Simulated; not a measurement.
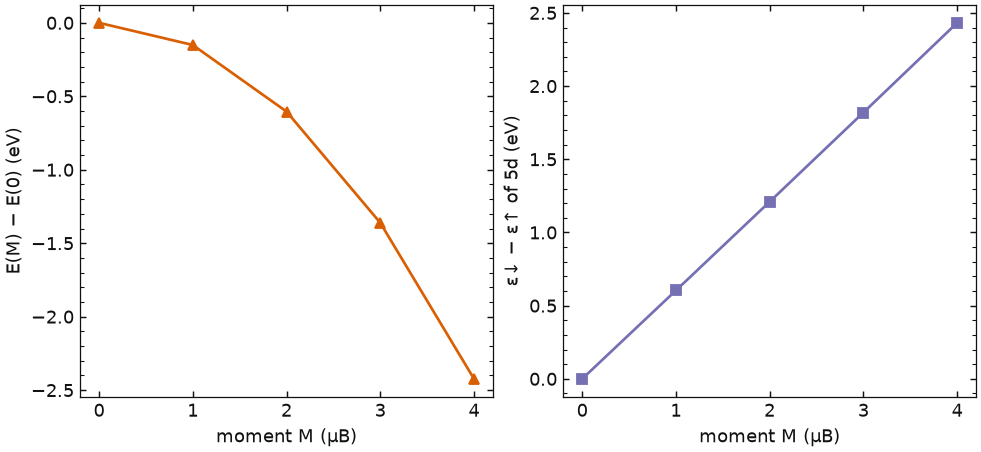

For Os in [Xe] 4f14 5d6 6s2, the spin moment of the 5d shell is fixed at a series of values. The calculation used the in-house radial solver at this level: scalar-relativistic Kohn-Sham, PBE, spin-polarised, spherical densities, finite nucleus. The plot shows the energy and the exchange splitting.

Q: What is the spin-polarisation energy, and which exchange integral follows?

A: The energy falls with the moment, to −2.42 eV at M = 4 μB, the largest moment run, in line with Hund's first rule (at fractional spins the functional's fractional-spin error adds to the fall). A fit E = −I M²/4 gives an exchange integral I of about 0.61 eV, and the exchange splitting grows nearly in proportion to M, to 2.43 eV (0.61 eV per μB).

Run times: 5 timed runs behind this took 0.29 to 0.31 s of wall time each (median 0.31 s), on one thread (processor not recorded).
